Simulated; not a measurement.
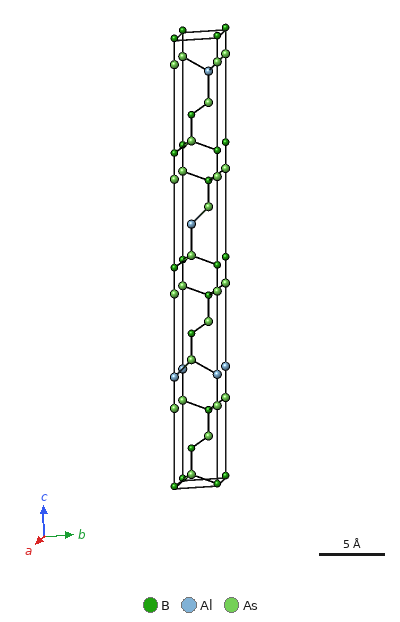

**Figure 1.** The structure as given in the input (ball-and-stick view of the cell 3 times as large as that of the calculation, set on its symmetry axes, seen slightly off an axis). Near neighbours in the crystal (not all of them lie inside the picture): B has 4 As at 2.07 to 2.14 Å; Al has 4 As at 2.31 to 2.47 Å; As has 4 B at 2.07 to 2.14 Å; As has 1 Al at 2.47 Å and 3 B at 2.14 Å; As has 3 Al at 2.31 Å and 1 B at 2.07 Å.

**Single-point calculation, with input and output: AlB3As4**

System: AlB3As4 (R3m, 8 atoms in the cell).
Method: DFT, r2SCAN, plane waves, PAW.

The structure was built on a prototype by a generator; it need not be a known phase. The run did not end well. The geometry comes from this level: r2SCAN.

### The program's output
```
Engine: dft, aarch64-unknown-linux-gnu
Pseudopotentials: kind: paw
Pseudopotential: B, paw, valence charge 3, recommended cutoff 500 eV (meta_gga), B.paw
Pseudopotential: Al, paw, valence charge 3, recommended cutoff 500 eV (meta_gga), Al.paw
Pseudopotential: As, paw, valence charge 15, recommended cutoff 500 eV (meta_gga), As.paw
Functional definition: r2SCAN
  parameter k0 = 0.174
  parameter k1 = 0.065
  parameter a1 = 4.9479
  exchange = r2scan_x(k0 = k0, k1 = k1, a1 = a1)
  correlation = r2scan_c
Crystal: 8 atoms, lattice volume = 126.698 Å³
Basis set: ecut = 500 eV, 3217 PW (Γ), exchange–correlation on 360×360×360 points (64 copies of the dense FFT grid, shifted against one another)
Bands: 44, of which v1, the nominal top of the filled ones, is band 36 counted from 1 (35 counted from 0)
Symmetry: 6 space group operations
k-points: 150 of 512 (irreducible under 2 space group operations, time reversal used)
Non-local potential: B, projectors of the file, l = 0: 2, l = 1: 2, l = 2: 1
Non-local potential: Al, projectors of the file, l = 0: 2, l = 1: 2, l = 2: 1
Non-local potential: As, projectors of the file, l = 0: 2, l = 1: 2, l = 2: 3, l = 3: 1
PAW form: soft (Blöchl's): semilocal exchange-correlation on the pseudo side does not see the compensation charge
PAW frozen core: B, regenerated for the run's functional (the file was generated under x = pbe(κ = 0.804, μ = 0.2195149727645171), c = pbe(β = 0.06672455060314922))
PAW frozen core: Al, regenerated for the run's functional (the file was generated under x = pbe(κ = 0.804, μ = 0.2195149727645171), c = pbe(β = 0.06672455060314922))
PAW frozen core: As, regenerated for the run's functional (the file was generated under x = pbe(κ = 0.804, μ = 0.2195149727645171), c = pbe(β = 0.06672455060314922))
PAW one-centre angular grid: B, 302 points (default); XC on 160 Gauss nodes
PAW one-centre angular grid: Al, 302 points (default); XC on 160 Gauss nodes
PAW one-centre angular grid: As, 590 points (default); XC on 160 Gauss nodes
Initial density: superposition of atomic densities (neutral atoms: chi_scale 0, normalization atom), corrected by the library's trained network
Initial wavefunctions: pseudopotential atomic-orbital guess
Functional: x = r2scan, c = r2scan; τ floored in thin density (d = 2e-4 eV/Å³)
SCF iter   1: F=—  HF=-20468.731930 eV  |F-HF|=—  |Δ(HF+E_count)|=         —  Δρ=6.51e-3  dr2=1.51e-1  dr2_τ=2.31e-1  ethr=1.77e-3  ⟨swp⟩=5.0  Hψ=22457  notcnv=0  defer=846
preconditioner: auto → Resta (q_TF=auto, 2.483 Å⁻¹)  ε∞=4.3  [insulator: Δε(μ)=0.659 eV  Ē_g=10.292 eV  n_scr=38 (ndim 8)  ℏωp=18.7 eV  f_vac=0.001  ε∞_Penn≈4.3]
SCF iter   2: F=—  HF=-20468.803786 eV  |F-HF|=—  |Δ(HF+E_count)|=   7.19e-2  Δρ=3.11e-3  dr2=1.92e-2  dr2_τ=3.59e-4  ethr=2.09e-4  ⟨swp⟩=3.9  Hψ=13813  notcnv=0  defer=895
SCF iter   3: F=—  HF=-20468.800462 eV  |F-HF|=—  |Δ(HF+E_count)|=   3.32e-3  Δρ=1.35e-3  dr2=2.80e-3  dr2_τ=3.38e-5  ethr=2.66e-5  ⟨swp⟩=3.1  Hψ=8321  notcnv=0  defer=900
SCF iter   4: F=—  HF=-20468.800148 eV  |F-HF|=—  |Δ(HF+E_count)|=   3.14e-4  Δρ=4.14e-4  dr2=2.13e-4  dr2_τ=3.57e-6  ethr=3.90e-6  ⟨swp⟩=2.4  Hψ=8526  notcnv=0  defer=900
SCF iter   5: F=—  HF=-20468.800184 eV  |F-HF|=—  |Δ(HF+E_count)|=   3.63e-5  Δρ=1.10e-4  dr2=2.00e-5  dr2_τ=4.07e-7  ethr=2.95e-7  ⟨swp⟩=2.0  Hψ=8284  notcnv=0  defer=873
SCF iter   6: F=—  HF=-20468.800191 eV  |F-HF|=—  |Δ(HF+E_count)|=   6.47e-6  Δρ=2.72e-5  dr2=1.07e-6  dr2_τ=1.64e-8  ethr=2.78e-8  ⟨swp⟩=2.0  Hψ=8302  notcnv=0  defer=690
SCF iter   7: F=—  HF=-20468.800201 eV  |F-HF|=—  |Δ(HF+E_count)|=   1.04e-5  Δρ=5.95e-6  dr2=1.01e-7  dr2_τ=1.04e-9  ethr=1.49e-9  ⟨swp⟩=2.0  Hψ=9638  notcnv=0  defer=486
SCF iter   8: F=—  HF=-20468.800201 eV  |F-HF|=—  |Δ(HF+E_count)|=   5.51e-9  Δρ=2.06e-6  dr2=1.56e-8  dr2_τ=2.30e-10  ethr=1.40e-10  ⟨swp⟩=2.0  Hψ=10856  notcnv=0  defer=487
SCF iter   9: F=—  HF=-20468.800201 eV  |F-HF|=—  |Δ(HF+E_count)|=   3.11e-9  Δρ=6.04e-7  dr2=5.59e-10  dr2_τ=1.58e-11  ethr=2.16e-11  ⟨swp⟩=2.0  Hψ=10856  notcnv=0  defer=487
SCF iter  10: F=-20468.800201 eV  HF=-20468.800201 eV  |F-HF|=4.37e-11  |Δ(HF+E_count)|=  5.09e-11  Δρ=2.15e-7  dr2=9.41e-11  dr2_τ=2.66e-12  ethr=1.00e-12  ⟨swp⟩=11.1  Hψ=26908  notcnv=0
SCF 1 converged in 10 iterations: F = -20468.800201 eV  dr2 = 9.41e-11
  greatest PAW one-centre occupation: 0.999 electrons in one spin orbital (limit 2), on the As atom at site 5 (counted from 0), in its partial waves of l = 2
```

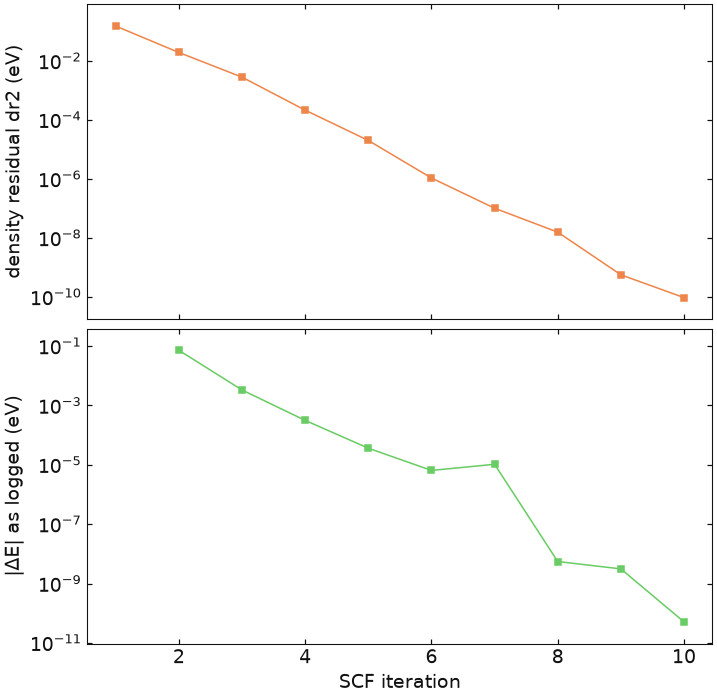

**Figure 2.** Convergence of the self-consistent field: density residual dr2 and size of the energy change against the SCF iteration. The run ended after 10 iterations.

```
NSCF: frozen V_eff on 150 k-points
NSCF: frozen V_eff on 42 k-points
DFPT response loops at Γ: preconditioner auto → Resta (q_TF=auto, 2.483 Å⁻¹)  ε∞=11.9 (no band partly filled); β = 1.00, the filter's whole step (`scf.mixing.beta` (0.50) is not read by the response loops at its default; to damp them type it under 1.00, their step now; it binds the ground state too); Broyden in place of MSR1
```

This output came from the following input.

### The input
```yaml
crystal:
  lattice:
    - [1.7624891646, 1.0175735936, 11.7740664403]
    - [-1.7624891646, 1.0175735936, 11.7740664403]
    - [0.0, -2.0351471873, 11.7740664403]
  atoms:
    - { symbol: B, position: [0.9945634688, -0.0054365312, -0.0054365312] }
    - { symbol: B, position: [0.2505068328, 0.2505068328, 0.2505068328] }
    - { symbol: B, position: [0.5063093347, 0.5063093347, 0.5063093347] }
    - { symbol: Al, position: [0.7506685683, 0.7506685683, 0.7506685683] }
    - { symbol: As, position: [0.3092307176, 0.3092307176, 0.3092307176] }
    - { symbol: As, position: [0.5649812933, 0.5649812933, 0.5649812933] }
    - { symbol: As, position: [0.8204893585, 0.8204893585, 0.8204893585] }
    - { symbol: As, position: [0.0532504258, 0.0532504258, 0.0532504258] }
kpoints:
  mp_grid: { grid: [8, 8, 8] }
hamiltonian:
  xc: r2scan
scf:
  occupations: { method: fixed }
dielectric: {}
```

Launch command:
```bash
dft run input.yaml --threads 4 --pin off --max-ram 6451MiB --backend cpu --events-out ev --progress --plain --runs-dir out
```

### What the run reported

| quantity | value |
| --- | --- |
| outcome | stopped at the time limit |
| space group (tolerance 0.01 Å) | R3m (160) |
| hardware | 4 threads of Arm Neoverse V2, 24 GiB of memory available, shared host |
| wall time | 4.6 min (CPU time 18 min) |
| peak memory | 5.3 GiB |

The run was cut off by its time limit, so the output is incomplete.
